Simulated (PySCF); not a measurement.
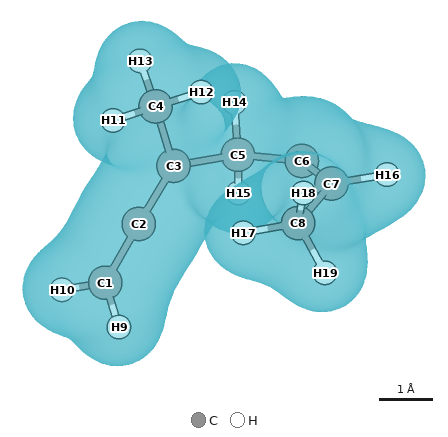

The picture shows: C₈H₁₁ (SMILES C=C=C(C)C/[C]=C\C) (doublet). Isosurface of the electron density at 0.1 e/Å³ (cyan), seen at a tilt.

Geometry: GFN2-xTB.

Level of theory: UKS B3LYP, pcH-1 on C H, non-relativistic, mean-field spin-orbit, GIAO (PySCF 2.14.0, density-fitted response routines).

```yaml
atoms:
  - { symbol: C, position_ang: [-0.2190, 2.4297, -1.5584] }
  - { symbol: C, position_ang: [-0.5366, 1.5425, -0.6669] }
  - { symbol: C, position_ang: [-0.8255, 0.6699, 0.2491] }
  - { symbol: C, position_ang: [-1.9311, -0.3372, 0.1285] }
  - { symbol: C, position_ang: [-0.0093, 0.5966, 1.5392] }
  - { symbol: C, position_ang: [0.8924, -0.5422, 1.5288] }
  - { symbol: C, position_ang: [1.5096, -1.4337, 0.8235] }
  - { symbol: C, position_ang: [1.4740, -1.6197, -0.6828] }
  - { symbol: H, position_ang: [0.5010, 2.2231, -2.3356] }
  - { symbol: H, position_ang: [-0.6693, 3.4103, -1.5738] }
  - { symbol: H, position_ang: [-2.3905, -0.2950, -0.8560] }
  - { symbol: H, position_ang: [-1.5384, -1.3391, 0.2969] }
  - { symbol: H, position_ang: [-2.6965, -0.1432, 0.8810] }
  - { symbol: H, position_ang: [-0.7071, 0.5104, 2.3797] }
  - { symbol: H, position_ang: [0.5699, 1.5156, 1.6671] }
  - { symbol: H, position_ang: [2.1475, -2.1588, 1.3228] }
  - { symbol: H, position_ang: [0.8584, -0.8577, -1.1509] }
  - { symbol: H, position_ang: [1.0743, -2.6051, -0.9205] }
  - { symbol: H, position_ang: [2.4864, -1.5570, -1.0790] }
```

Q: What does this surface tell about the bonding?

A: At this value the surface is in one piece. It bridges the sampled C–C (1.29 Å), C–H (1.08 Å), C–C (1.45 Å) and C–C (1.50 Å) contacts, where the density stays above the isovalue. On the grid the lowest density along these lines, outside the cores, is 2.4 e/Å³ (C–C, 1.29 Å), 1.9 e/Å³ (C–H, 1.08 Å), 1.8 e/Å³ (C–C, 1.45 Å) and 1.7 e/Å³ (C–C, 1.50 Å).

The PySCF run behind this (19 atoms in its input) took 80 s of wall time on one thread of Arm Neoverse V2, with a peak memory of 1.1 GiB. The host was shared, so the time is rough.
